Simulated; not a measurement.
# Mg on Ti(0001): change of the work function

How does Mg on the bridge site change the work function of Ti(0001) as the layer fills?

Calculated with an electronic-structure code; plane-wave DFT, PBE, built-in PAW, in the first sound run; inputs show where later runs differ.

## 1. Starting point

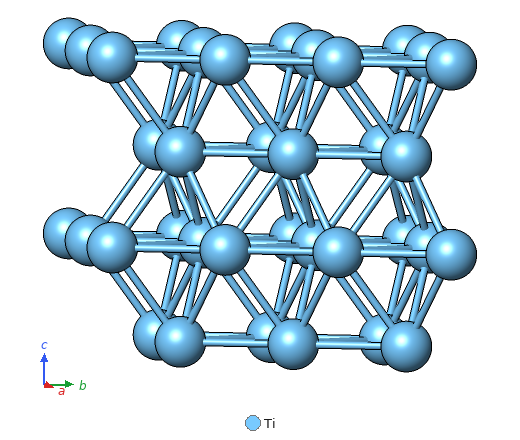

The cell as given, from the side, with the c axis up (titanium blue). 2×3×1 cells are drawn. Some periodic images of atoms are drawn too.

The cell holds 4 atoms: 4 Ti. Its edges and angles: a = 2.950 Å, b = 2.950 Å, c = 25.027 Å, α = 90.0°, β = 90.0°, γ = 60.0°. Vacuum lies along c.

## 2. The clean slab

The bare slab comes first, as the zero from which every change is counted. The two lowest layers are held at bulk places and the upper ones relax. The dipole correction removes the false field that a one-sided slab makes across the periodic vacuum, so each face gets a flat vacuum level of its own.

File input.yaml:

```yaml
crystal:
  lattice:
    - [2.95, 0.0, 0.0]
    - [1.475, 2.5547749412, 0.0]
    - [0.0, 0.0, 25.0269]
  atoms:
    - { symbol: Ti, position: [0.6666666667, 0.6666666667, 0.3596130564] }
    - { symbol: Ti, position: [0.0, 0.0, 0.4532043521] }
    - { symbol: Ti, position: [0.6666666667, 0.6666666667, 0.5467956479] }
    - { symbol: Ti, position: [0.0, 0.0, 0.6403869436] }
kpoints:
  mp_grid: { grid: [12, 12, 1] }
hamiltonian:
  xc: pbe
scf:
  occupations: { method: fermi_dirac, width: 0.1 }
  convergence: { dr2_threshold: 1.0e-08 }
efield:
  axis: 3
  dipole_correction: true
  ramp_position: 0.97
  ramp_width: 0.06
relax:
  f_tol: 0.02
  max_steps: 60
  constraints: [{ sites: [0, 1] }]
output:
  write_potential: true
  write_density: true
  volumetric_format: npy
```

Launch:

```sh
dft run input.yaml --threads 4 --pin off --max-ram 12288MiB --backend cpu --events-out ev --progress --plain --runs-dir out
```

Numbers of over 12 decimals in the logs are rounded to 6 here.

The log of the run:

```text
Engine: dft, aarch64-unknown-linux-gnu
Pseudopotentials: kind: paw
Pseudopotential: Ti, paw, valence charge 12, recommended cutoff 420 eV (normal), Ti.paw
Functional definition: PBE
  parameter kappa = 0.804
  parameter beta = 0.066725
  exchange = pbe_x(kappa = kappa, mu = beta*pi^2/3)
  correlation = pbe_c(beta = beta)
Crystal: 4 atoms, lattice volume = 188.617 Å³
Basis set: ecut = 420 eV, 3611 PW (Γ), exchange–correlation on 40×40×360 points (8 copies of the dense FFT grid, shifted against one another)
Bands: 29, of which v1, the nominal top of the filled ones, is band 24 counted from 1 (23 counted from 0)
Symmetry: 6 space group operations
k-points: 19 of 144 (time reversal used)
Non-local potential: Ti, projectors of the file, l = 0: 3, l = 1: 2, l = 2: 3, l = 3: 1
PAW form: soft (Blöchl's): semilocal exchange-correlation on the pseudo side does not see the compensation charge
PAW one-centre angular grid: Ti, 590 points (default); XC on 64 Gauss nodes
Initial density: superposition of atomic densities (neutral atoms: chi_scale 0, normalization atom), corrected by the library's trained network
Initial wavefunctions: pseudopotential atomic-orbital guess
Functional: x = pbe(κ = 0.804, μ = 0.219515), c = pbe(β = 0.066725)
SCF iter   1: F=—  HF=-9996.827743 eV  |F-HF|=—  |Δ(HF+E_count)|=         —  Δρ=6.22e-3  dr2=3.89e-1  ethr=1.77e-3  p=0.000 e·Å  D=5.72e-14 V/Å  ΔV_dip=-0.00 eV  dr2_dipole=9.47e-6  V_vac-E_F(+/−)=4.09/4.09 eV  ⟨swp⟩=7.0  Hψ=5629  notcnv=0
efield: sawtooth ramp at fractional position 0.9700 (set: `efield.ramp_position`, or a place that a band, a saddle search or an elastic batch's reference lends), width 0.0600; the density the first Hamiltonian is built on has a dipole p = 0.000 e·Å; the dipole correction subtracts the counter field D = 5.72e-14 V/Å, which shifts the + side's vacuum level by -0.00 eV against the − side's; the planar-averaged density in the ramp window peaks in size at 3.0e-5 e/Å³
automatic band count: the SCF goes on with 34 bands, as 29 were too few: the levels above may hold too much charge
preconditioner: auto → LDOS  [metal: Δε(μ)=0.033 eV  Ē_g=2.762 eV  σ=0.100 eV  W_gap=0.08  n_scr=16 (ndim 8)  ℏωp=10.8 eV  f_vac=0.550  D(μ)=8.41/eV (n_scr^D=88)  β→1.0]
SCF iter   2: F=—  HF=-9996.820566 eV  |F-HF|=—  |Δ(HF+E_count)|=   7.18e-3  Δρ=2.07e-3  dr2=1.66e-2  ethr=8.11e-4  p=-0.000 e·Å  D=-3.83e-5 V/Å  ΔV_dip=0.00 eV  dr2_dipole=2.48e-6  V_vac-E_F(+/−)=4.36/4.36 eV  ⟨swp⟩=1.9  Hψ=850  notcnv=0
SCF iter   3: F=—  HF=-9996.820324 eV  |F-HF|=—  |Δ(HF+E_count)|=   2.43e-4  Δρ=7.15e-4  dr2=2.59e-3  ethr=3.45e-5  p=-0.000 e·Å  D=-4.47e-5 V/Å  ΔV_dip=0.00 eV  dr2_dipole=9.85e-8  V_vac-E_F(+/−)=4.36/4.36 eV  ⟨swp⟩=2.1  Hψ=828  notcnv=0
SCF iter   4: F=—  HF=-9996.820197 eV  |F-HF|=—  |Δ(HF+E_count)|=   1.27e-4  Δρ=1.83e-4  dr2=7.43e-5  ethr=5.40e-6  p=-0.000 e·Å  D=-7.22e-6 V/Å  ΔV_dip=0.00 eV  dr2_dipole=6.13e-7  V_vac-E_F(+/−)=4.39/4.39 eV  ⟨swp⟩=2.0  Hψ=788  notcnv=0
SCF iter   5: F=—  HF=-9996.820294 eV  |F-HF|=—  |Δ(HF+E_count)|=   9.74e-5  Δρ=1.05e-4  dr2=4.27e-5  ethr=1.55e-7  p=-0.000 e·Å  D=-6.02e-6 V/Å  ΔV_dip=0.00 eV  dr2_dipole=2.14e-9  V_vac-E_F(+/−)=4.40/4.40 eV  ⟨swp⟩=3.4  Hψ=1271  notcnv=0
SCF iter   6: F=—  HF=-9996.820299 eV  |F-HF|=—  |Δ(HF+E_count)|=   5.17e-6  Δρ=3.45e-5  dr2=6.91e-6  ethr=8.90e-8  p=0.000 e·Å  D=5.34e-6 V/Å  ΔV_dip=-0.00 eV  dr2_dipole=4.49e-12  V_vac-E_F(+/−)=4.41/4.41 eV  ⟨swp⟩=2.2  Hψ=859  notcnv=0
SCF iter   7: F=—  HF=-9996.820326 eV  |F-HF|=—  |Δ(HF+E_count)|=   2.63e-5  Δρ=9.73e-6  dr2=2.31e-7  ethr=1.44e-8  p=0.000 e·Å  D=4.34e-6 V/Å  ΔV_dip=-0.00 eV  dr2_dipole=2.61e-10  V_vac-E_F(+/−)=4.41/4.41 eV  ⟨swp⟩=1.5  Hψ=670  notcnv=0
SCF iter   8: F=—  HF=-9996.820326 eV  |F-HF|=—  |Δ(HF+E_count)|=   3.11e-7  Δρ=4.96e-6  dr2=7.05e-8  ethr=4.82e-10  p=0.000 e·Å  D=3.41e-6 V/Å  ΔV_dip=-0.00 eV  dr2_dipole=1.15e-11  V_vac-E_F(+/−)=4.41/4.41 eV  ⟨swp⟩=3.0  Hψ=1249  notcnv=0
SCF iter   9: F=-9996.820326 eV  HF=-9996.820326 eV  |F-HF|=4.66e-9  |Δ(HF+E_count)|=   1.10e-8  Δρ=1.31e-6  dr2=3.16e-9  ethr=2.08e-11  p=0.000 e·Å  D=1.86e-6 V/Å  ΔV_dip=-0.00 eV  dr2_dipole=2.64e-11  V_vac-E_F(+/−)=4.41/4.41 eV  ⟨swp⟩=7.9  Hψ=4145  notcnv=0
SCF 1 converged in 9 iterations: F = -9996.820326 eV  dr2 = 3.16e-9
  greatest PAW one-centre occupation: 0.999 electrons in one spin orbital (limit 2), on the Ti atom at site 2 (counted from 0), in its partial waves of l = 0
relax step   1: F+E_penalty+E_count = -9996.82032589 eV  Δ(F+E_penalty+E_count) = +0.000e0 eV  max|allowed force component| = 6.136e-1 eV/Å  Δτ_max = 0.0000 Å  (9 SCF iters, accepted)
Bands: 34, of which v1, the nominal top of the filled ones, is band 24 counted from 1 (23 counted from 0)
Initial density: handed on by an earlier stage of this run
Initial wavefunctions: those handed on with the density
SCF iter   1: F=—  HF=-9997.020719 eV  |F-HF|=—  |Δ(HF+E_count)|=         —  Δρ=1.54e-2  dr2=3.23e0  ethr=3.10e-3  p=0.000 e·Å  D=6.90e-7 V/Å  ΔV_dip=-0.00 eV  dr2_dipole=2.03e-1  V_vac-E_F(+/−)=4.45/4.45 eV  ⟨swp⟩=4.8  Hψ=1854  notcnv=0
efield: sawtooth ramp at fractional position 0.9700 (set: `efield.ramp_position`, or a place that a band, a saddle search or an elastic batch's reference lends), width 0.0600; the density the first Hamiltonian is built on has a dipole p = 0.000 e·Å; the dipole correction subtracts the counter field D = 6.90e-7 V/Å, which shifts the + side's vacuum level by -0.00 eV against the − side's; the planar-averaged density in the ramp window peaks in size at 8.7e-6 e/Å³
preconditioner: auto → LDOS  [metal: Δε(μ)=0.006 eV  Ē_g=2.864 eV  σ=0.100 eV  W_gap=0.02  n_scr=16 (ndim 8)  ℏωp=10.8 eV  f_vac=0.560  D(μ)=7.32/eV (n_scr^D=62)  β→1.0]
SCF iter   2: F=—  HF=-9996.896701 eV  |F-HF|=—  |Δ(HF+E_count)|=   1.24e-1  Δρ=7.26e-3  dr2=5.18e-1  ethr=3.10e-3  p=0.018 e·Å  D=1.74e-2 V/Å  ΔV_dip=-0.44 eV  dr2_dipole=8.81e-2  V_vac-E_F(+/−)=4.00/4.43 eV  ⟨swp⟩=2.1  Hψ=1128  notcnv=0
SCF iter   3: F=—  HF=-9996.864918 eV  |F-HF|=—  |Δ(HF+E_count)|=   3.18e-2  Δρ=2.42e-3  dr2=6.44e-2  ethr=1.08e-3  p=0.007 e·Å  D=6.93e-3 V/Å  ΔV_dip=-0.17 eV  dr2_dipole=1.04e-2  V_vac-E_F(+/−)=4.26/4.43 eV  ⟨swp⟩=2.1  Hψ=988  notcnv=0
SCF iter   4: F=—  HF=-9996.859779 eV  |F-HF|=—  |Δ(HF+E_count)|=   5.14e-3  Δρ=9.85e-4  dr2=8.07e-3  ethr=1.34e-4  p=0.007 e·Å  D=6.69e-3 V/Å  ΔV_dip=-0.17 eV  dr2_dipole=2.47e-3  V_vac-E_F(+/−)=4.26/4.43 eV  ⟨swp⟩=2.1  Hψ=974  notcnv=0
SCF iter   5: F=—  HF=-9996.859571 eV  |F-HF|=—  |Δ(HF+E_count)|=   2.08e-4  Δρ=1.72e-4  dr2=9.56e-5  ethr=1.68e-5  p=0.006 e·Å  D=5.68e-3 V/Å  ΔV_dip=-0.14 eV  dr2_dipole=1.68e-5  V_vac-E_F(+/−)=4.29/4.43 eV  ⟨swp⟩=1.9  Hψ=759  notcnv=0
SCF iter   6: F=—  HF=-9996.859598 eV  |F-HF|=—  |Δ(HF+E_count)|=   2.75e-5  Δρ=9.00e-5  dr2=6.59e-5  ethr=1.99e-7  p=0.005 e·Å  D=5.13e-3 V/Å  ΔV_dip=-0.13 eV  dr2_dipole=5.10e-6  V_vac-E_F(+/−)=4.30/4.43 eV  ⟨swp⟩=2.3  Hψ=888  notcnv=0
SCF iter   7: F=—  HF=-9996.859606 eV  |F-HF|=—  |Δ(HF+E_count)|=   8.13e-6  Δρ=5.04e-5  dr2=8.15e-6  ethr=1.37e-7  p=0.005 e·Å  D=4.68e-3 V/Å  ΔV_dip=-0.12 eV  dr2_dipole=1.85e-6  V_vac-E_F(+/−)=4.31/4.43 eV  ⟨swp⟩=1.7  Hψ=678  notcnv=0
SCF iter   8: F=—  HF=-9996.859637 eV  |F-HF|=—  |Δ(HF+E_count)|=   3.11e-5  Δρ=1.65e-5  dr2=1.25e-6  ethr=1.70e-8  p=0.005 e·Å  D=4.37e-3 V/Å  ΔV_dip=-0.11 eV  dr2_dipole=3.61e-8  V_vac-E_F(+/−)=4.32/4.43 eV  ⟨swp⟩=2.5  Hψ=1020  notcnv=0
SCF iter   9: F=—  HF=-9996.859637 eV  |F-HF|=—  |Δ(HF+E_count)|=   1.30e-7  Δρ=6.35e-6  dr2=1.45e-7  ethr=2.60e-9  p=0.004 e·Å  D=4.27e-3 V/Å  ΔV_dip=-0.11 eV  dr2_dipole=6.59e-9  V_vac-E_F(+/−)=4.32/4.43 eV  ⟨swp⟩=2.1  Hψ=814  notcnv=0
SCF iter  10: F=—  HF=-9996.859637 eV  |F-HF|=—  |Δ(HF+E_count)|=   2.23e-8  Δρ=1.77e-6  dr2=1.75e-8  ethr=3.01e-10  p=0.004 e·Å  D=4.25e-3 V/Å  ΔV_dip=-0.11 eV  dr2_dipole=1.63e-9  V_vac-E_F(+/−)=4.32/4.43 eV  ⟨swp⟩=2.6  Hψ=940  notcnv=0
SCF iter  11: F=-9996.859637 eV  HF=-9996.859637 eV  |F-HF|=8.57e-10  |Δ(HF+E_count)|=   7.38e-9  Δρ=6.03e-7  dr2=2.44e-9  ethr=2.08e-11  p=0.004 e·Å  D=4.24e-3 V/Å  ΔV_dip=-0.11 eV  dr2_dipole=4.98e-10  V_vac-E_F(+/−)=4.32/4.43 eV  ⟨swp⟩=9.3  Hψ=3722  notcnv=0
SCF 2 converged in 11 iterations: F = -9996.859637 eV  dr2 = 2.44e-9
  greatest PAW one-centre occupation: 0.999 electrons in one spin orbital (limit 2), on the Ti atom at site 1 (counted from 0), in its partial waves of l = 0
relax step   2: F+E_penalty+E_count = -9996.85963747 eV  Δ(F+E_penalty+E_count) = -3.931e-2 eV  max|allowed force component| = 4.318e-1 eV/Å  Δτ_max = 0.1956 Å  (11 SCF iters, accepted)
iter 1 solved again at ethr=1.59e-3 eV; its pass at ethr=3.10e-3 eV (dr2=7.66e-1 eV) is discarded
SCF iter   1: F=—  HF=-9996.908496 eV  |F-HF|=—  |Δ(HF+E_count)|=         —  Δρ=7.69e-3  dr2=8.62e-1  ethr=1.59e-3  p=0.004 e·Å  D=4.24e-3 V/Å  ΔV_dip=-0.11 eV  dr2_dipole=4.10e-2  V_vac-E_F(+/−)=4.31/4.42 eV  ⟨swp⟩=1.0  Hψ=2302  notcnv=0
efield: sawtooth ramp at fractional position 0.9700 (set: `efield.ramp_position`, or a place that a band, a saddle search or an elastic batch's reference lends), width 0.0600; the density the first Hamiltonian is built on has a dipole p = 0.004 e·Å; the dipole correction subtracts the counter field D = 4.24e-3 V/Å, which shifts the + side's vacuum level by -0.11 eV against the − side's; the planar-averaged density in the ramp window peaks in size at 7.3e-6 e/Å³
preconditioner: auto → LDOS  [metal: Δε(μ)=0.012 eV  Ē_g=2.791 eV  σ=0.100 eV  W_gap=0.03  n_scr=16 (ndim 8)  ℏωp=10.8 eV  f_vac=0.555  D(μ)=7.84/eV (n_scr^D=74)  β→1.0]
SCF iter   2: F=—  HF=-9996.881424 eV  |F-HF|=—  |Δ(HF+E_count)|=   2.71e-2  Δρ=3.90e-3  dr2=1.36e-1  ethr=1.59e-3  p=-0.001 e·Å  D=-1.03e-3 V/Å  ΔV_dip=0.03 eV  dr2_dipole=2.98e-5  V_vac-E_F(+/−)=4.46/4.44 eV  ⟨swp⟩=2.1  Hψ=803  notcnv=0
SCF iter   3: F=—  HF=-9996.876836 eV  |F-HF|=—  |Δ(HF+E_count)|=   4.59e-3  Δρ=1.02e-3  dr2=7.96e-3  ethr=2.84e-4  p=0.001 e·Å  D=1.33e-3 V/Å  ΔV_dip=-0.03 eV  dr2_dipole=4.47e-4  V_vac-E_F(+/−)=4.39/4.43 eV  ⟨swp⟩=2.0  Hψ=893  notcnv=0
SCF iter   4: F=—  HF=-9996.876294 eV  |F-HF|=—  |Δ(HF+E_count)|=   5.42e-4  Δρ=2.15e-4  dr2=1.88e-4  ethr=1.66e-5  p=0.001 e·Å  D=1.32e-3 V/Å  ΔV_dip=-0.03 eV  dr2_dipole=4.33e-5  V_vac-E_F(+/−)=4.39/4.43 eV  ⟨swp⟩=2.0  Hψ=779  notcnv=0
SCF iter   5: F=—  HF=-9996.876314 eV  |F-HF|=—  |Δ(HF+E_count)|=   2.03e-5  Δρ=8.59e-5  dr2=4.19e-5  ethr=3.92e-7  p=0.002 e·Å  D=1.54e-3 V/Å  ΔV_dip=-0.04 eV  dr2_dipole=6.00e-6  V_vac-E_F(+/−)=4.39/4.42 eV  ⟨swp⟩=2.3  Hψ=962  notcnv=0
SCF iter   6: F=—  HF=-9996.876353 eV  |F-HF|=—  |Δ(HF+E_count)|=   3.85e-5  Δρ=3.19e-5  dr2=6.27e-6  ethr=8.73e-8  p=0.002 e·Å  D=1.75e-3 V/Å  ΔV_dip=-0.04 eV  dr2_dipole=2.46e-7  V_vac-E_F(+/−)=4.38/4.42 eV  ⟨swp⟩=2.0  Hψ=789  notcnv=0
SCF iter   7: F=—  HF=-9996.876383 eV  |F-HF|=—  |Δ(HF+E_count)|=   3.04e-5  Δρ=1.32e-5  dr2=9.85e-7  ethr=1.31e-8  p=0.002 e·Å  D=1.88e-3 V/Å  ΔV_dip=-0.05 eV  dr2_dipole=1.33e-7  V_vac-E_F(+/−)=4.38/4.42 eV  ⟨swp⟩=2.1  Hψ=797  notcnv=0
SCF iter   8: F=—  HF=-9996.876384 eV  |F-HF|=—  |Δ(HF+E_count)|=   1.86e-7  Δρ=5.15e-6  dr2=2.26e-7  ethr=2.05e-9  p=0.002 e·Å  D=1.96e-3 V/Å  ΔV_dip=-0.05 eV  dr2_dipole=1.79e-8  V_vac-E_F(+/−)=4.37/4.42 eV  ⟨swp⟩=2.1  Hψ=829  notcnv=0
SCF iter   9: F=-9996.876384 eV  HF=-9996.876384 eV  |F-HF|=5.95e-9  |Δ(HF+E_count)|=   1.34e-8  Δρ=1.63e-6  dr2=7.68e-9  ethr=2.08e-11  p=0.002 e·Å  D=1.99e-3 V/Å  ΔV_dip=-0.05 eV  dr2_dipole=3.83e-10  V_vac-E_F(+/−)=4.37/4.42 eV  ⟨swp⟩=8.6  Hψ=4536  notcnv=0
SCF 3 converged in 9 iterations: F = -9996.876384 eV  dr2 = 7.68e-9
relax step   3: F+E_penalty+E_count = -9996.87638356 eV  Δ(F+E_penalty+E_count) = -1.675e-2 eV  max|allowed force component| = 1.190e-2 eV/Å  Δτ_max = 0.0899 Å  (9 SCF iters, accepted)
NSCF: frozen V_eff on 19 k-points
the band table was solved once a step of the walk had ended and its energy, with any forces and stress, was formed, with the checks that follow a solve (2893 applications of the Hamiltonian). They found nothing against the state; the energy, forces and stress were not computed again (output.eigenvalues in the input reference)
WARN: The input density's exchange-correlation potential varies sharply where the density is thin. Do not read a vacuum level from v_tot or v_xc, or from such a field of the output density. On a cell that repeats whose density bears no net charge and no dipole along the vacuum's axis use v_es (v_loc + v_h of the components); under efield.dipole_correction with no amplitude use v_es + v_field, which holds any external [...]
SCF converged after 9 iterations
Free energy (F): -9996.876384 eV
Harris-Foulkes:  -9996.876384 eV  (|F-HF|=5.95e-9)
Internal energy: -9996.623465 eV  (E = F + TS)
E sigma→0 (E₀):  -9996.749924 eV
Entropy (-TS):   -0.252919 eV (-63.230 meV/atom)
Fermi energy:    2.290332 eV
Dipole field:    D = 0.002018 V/Å  (p = 0.002104 e·Å, saw-weighted, corrected)
Work function:   Φ+ = 4.3729 eV   Φ− = 4.4234 eV
Levels:          The Fermi level and band energies are counted from a zero that moves with the ramp; work functions are not
--- Per-component energies (eV) ---
  E_band       = -1160.708086
  E_kinetic    = 1085.706683
  E_local      = -50168.131695  (includes V_loc(G=0)·N_el)
  E_nonlocal   = 34.277157
  E_hartree    = 24527.751569
  E_xc         = -386.964372
  E_vxc        = -483.802244  (∫ρ·V_xc dr)
  E_paw        = -4190.770097  (= ΣΔE_a)
  E_vpaw       = -684.249600  (= ΣTr[D̂ρ^β])
  E_aug_tail   = 0.000492  (compensation charges beyond the density's cutoff)
  E_efield     = 0.000002  (sawtooth field / dipole correction)
  E_vefield    = 0.000915  (∫n·V_field dr)
  E_ewald      = 19101.506797
  E_smearing   = -0.252919  (= −TS)
  E_closure    = -0.000000  (closes the sum)
  Σ components = -9996.876384   (vs F -9996.876384, Δ=0.00e0)
--- Forces (eV/Å), atoms counted from 1 ---
  atom   1  Ti     0.00000000     0.00000000     0.60717096
  atom   2  Ti     0.00000000    -0.00000000    -0.58698495
  atom   3  Ti     0.00000000     0.00000000    -0.00824482
  atom   4  Ti    -0.00000000    -0.00000000    -0.01190260
  max |Σ_I F_I| component: 3.86e-5 eV/Å
--- Band table (eV; the first three rows and the last of 19) ---
  k-point 0: bands = [... 20 lower, 2.0512, 2.2819, 2.7160, 2.7943, 2.9364, 2.9364, 3.0094, 3.0094, ... 6 higher]
  k-point 1: bands = [... 20 lower, 1.9894, 2.2496, 2.5399, 2.6448, 2.8456, 2.9373, 3.0405, 3.0898, ... 6 higher]
  k-point 2: bands = [... 20 lower, 1.7486, 2.0197, 2.1514, 2.4575, 2.5617, 2.7274, 3.0024, 3.2370, ... 6 higher]
  k-point 18: bands = [... 20 lower, 1.1279, 1.5089, 1.5929, 2.2386, 2.2466, 2.3803, 2.4174, 2.5706, ... 6 higher]
--- Relaxed structure (3 steps of the walk, 3 accepted, 0 SCFs on fresh bases) ---
  F+E_penalty+E_count = -9996.87638356 eV   max|allowed force component| = 1.190e-2 eV/Å
  atoms:
    - { symbol: Ti, position: [0.666667, 0.666667, 0.3596130564] }
    - { symbol: Ti, position: [0.0, 0.0, 0.4532043521] }
    - { symbol: Ti, position: [0.666667, 0.666667, 0.549513] }
    - { symbol: Ti, position: [0, 0, 0.636167] }
```

Elapsed: 9.6 s, on 4 threads of Arm Neoverse V1, shared host; peak memory 0.51 GiB; 37 s of CPU time.

Relaxation path:

```csv
step,energy less that of the first step (eV),largest force component (eV/Å)
1,0.0000,0.6136
2,-0.0393,0.4318
3,-0.0561,0.0119
```

The run keeps the 6 symmetry operations that it works with, so distortions that break them were not tested.

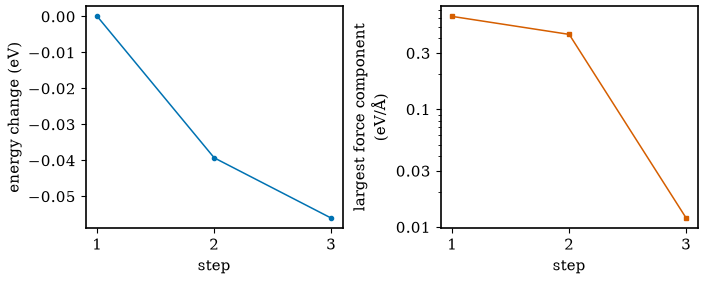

Energy and largest force along the relaxation.

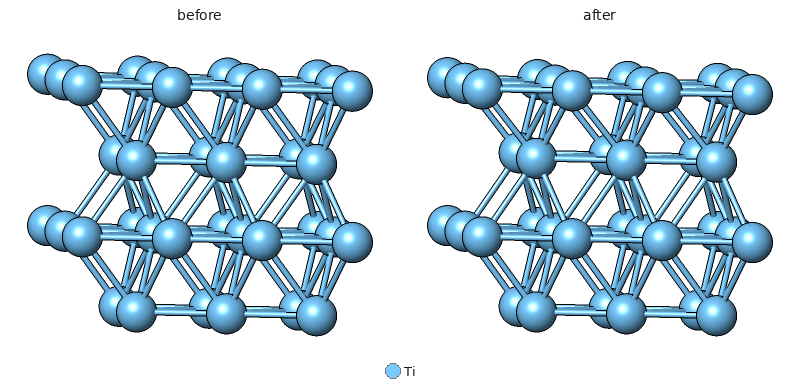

Before and after, at one scale.

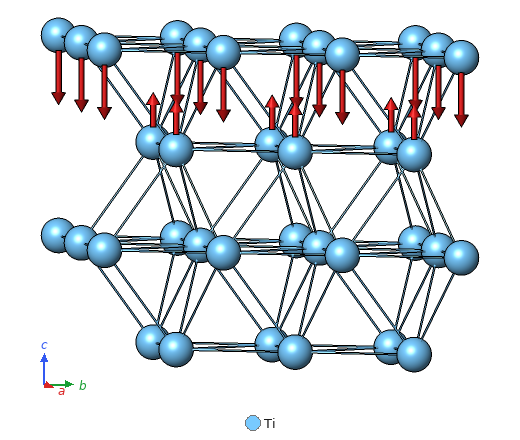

Displacements in the relaxation, exaggerated; the longest in the cell stands for 0.11 Å. 2×3×1 cells are drawn. Some periodic images of atoms are drawn too.

The atoms that moved most (Å):

```csv
atom,dx,dy,dz,length
Ti4,0.000,0.000,-0.106,0.106
Ti3,0.000,0.000,0.068,0.068
```

Final coordinates:

```xyz
4
Lattice="2.9500 0.0000 0.0000 1.4750 2.5548 0.0000 0.0000 0.0000 25.0269" Properties=species:S:1:pos:R:3
Ti    2.9500    1.7032    9.0000
Ti    0.0000    0.0000   11.3423
Ti    2.9500    1.7032   13.7526
Ti    0.0000    0.0000   15.9213
```

Numbers from this step:

* energy at zero smearing: -9996.7499 eV
* work function, upper face: 4.373 eV
* work function, lower face: 4.423 eV
* dipole along the normal: 0.002104 e·Å
* step between the vacuum levels: -0.05051 eV

Running mean over 2.342 Å of the planar mean; the ramp of the sawtooth is left out. Table of electron's electrostatic potential energy less the Fermi level by z:

```csv
z (Å),electron's electrostatic potential energy less the Fermi level (eV)
4,4.42
6,4.24
8,-3.13
10,-6.59
12,-6.38
14,-6.94
16,-6.81
18,3.07
20,4.36
```

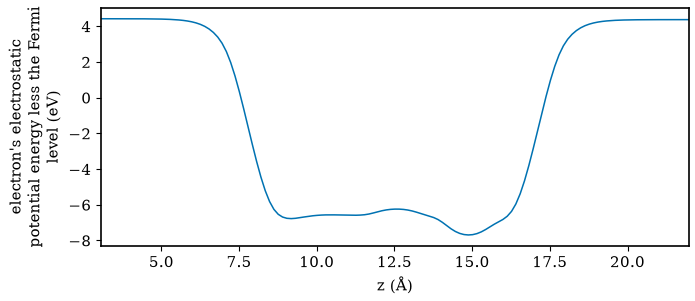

Electron's electrostatic potential energy less the Fermi level, plotted against z.

The relaxation took 3 steps and lowered the energy by 0.056 eV; the largest force on the free atoms ends at 0.012 eV/Å.

The work function of the upper face is 4.37 eV.

[end of part 1 of 5]

[Logs are printed without paths, hosts, clocks, repeated set-up lines and the standing remarks that a program may print on its own settings, such as how far it seeks lower states.]

[Hosts, paths, dates, database ids (printed as entryN), source tags and the programs' standing remarks are cut or masked in the printed files.]

[Maps of the electrostatic potential energy from the program leave out the sawtooth potential of an applied field or a dipole correction, so their vacuum need not be flat; planar profiles and work functions include it.]
